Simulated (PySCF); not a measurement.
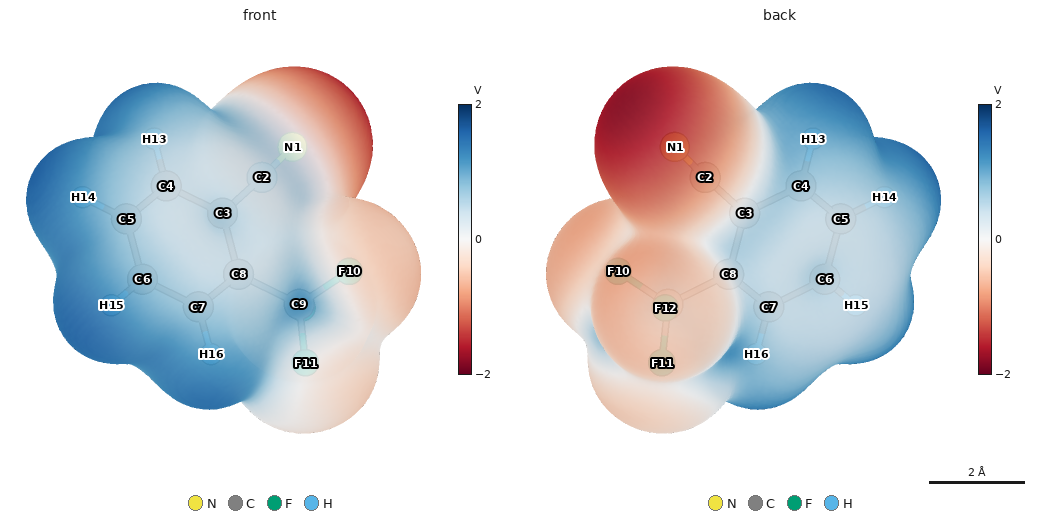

The picture shows: C8H4F3N. The electrostatic potential painted on the density surface at 0.002 e/bohr³, seen from the front and from behind; the colour scale runs from red (negative) to blue (positive).

Geometry: PBE0-D3(BJ)/ma-def2-SVP.

Level of theory: DFT single point, gas phase, functional wB97X (PySCF 2.14.0, density-fitted response routines).

```xyz
16

N     1.1725    3.1875    0.6714
C     0.6427    2.1793    0.4597
C    -0.0637    0.9584    0.2036
C    -1.4643    0.9857    0.2258
C    -2.1919   -0.1756   -0.0156
C    -1.5281   -1.3702   -0.2815
C    -0.1341   -1.4064   -0.3068
C     0.6041   -0.2521   -0.0664
C     2.1143   -0.3005   -0.0868
F     2.6268    0.0253    1.1044
F     2.5613   -1.5216   -0.3946
F     2.6185    0.5488   -0.9863
H    -1.9718    1.9287    0.4352
H    -3.2832   -0.1442    0.0050
H    -2.0952   -2.2839   -0.4710
H     0.3888   -2.3403   -0.5153
```

Where is the surface potential most negative and most positive?

Answer. The most negative region (about −1.8 V) lies over N1, the most positive (about +1.6 V) over H14 and H15. N1 is a likely acceptor of a hydrogen bond.

Run time: the PySCF run behind this (16 atoms in its input) needed 31 s (wall time) on one thread of Intel Xeon Platinum 8488C, with a peak memory of 1.1 GiB. The host was shared with other jobs.
